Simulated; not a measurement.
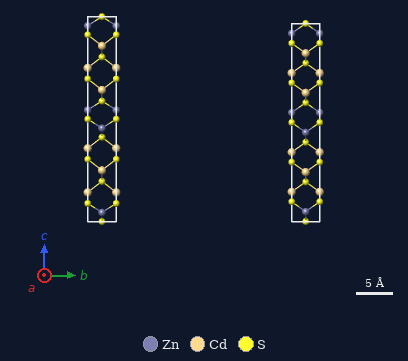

Two geometries of crystalline Zn₂Cd₃S₅ (a generated structure, set up in I-4m2) (coarse preliminary run), drawn at one scale. One is the start of a relaxation, the other its converged end. A ball-and-stick model of the conventional cell (2 times the calculation's cell), seen along the a axis. Lengths and directions refer to the drawn axes.

Theory: DFT PBE, scalar-relativistic, plane waves, PAW. Settings: plane-wave cutoff 420 eV; k-point mesh 6 × 6 × 6; occupations gaussian; smearing width 0.1 eV; no spin polarisation; cell and atoms relaxed; force threshold 0.04 eV/Å; at most 70 steps.

### Which one is relaxed?

The left one is the relaxed one. Over 3 accepted moves (4 points after the start) the energy falls by 0.822 eV per cell of the calculation. The largest force component goes from 1.6 to 0.0073 eV/Å. The pressure goes from 6.13 to −0.02 GPa. At 1 point the geometry stayed and the basis and grid were re-selected for the new cell (energy shift of 4.5 meV per cell of the calculation at most each time). The largest moves relative to the cell, 0.33 Å, are those of S atoms. Largest moves by element: S 0.33 Å, Cd 0.22 Å, Zn 0.16 Å. The drawn cell changes as follows: a = b 3.959 → 4.033 Å (+1.9 %), c 27.993 → 28.960 Å (+3.5 %); the volume changes by +7.3 %. Some distances before and after: Cd–S 2.424 → 2.548 Å, S–Zn 2.424 → 2.390 Å. Among the angles between lasting bonds that change: Zn–S–Zn 109.5° → 115.3°, S–Zn–S 109.5° → 115.0°, S–Cd–S 109.5° → 104.4°. The space group stays I-4m2 (No. 119).

The PBE cell relaxation behind this (10 atoms in its input) took 80 s on 4 threads of Intel Xeon at 2.7 GHz, with a peak memory of 0.89 GiB. The command was `dft run input.yaml --threads 4 --pin off --max-ram 8192MiB --backend cpu --events-out ev --progress --plain --runs-dir out`. The host was shared, and the program was a development build.
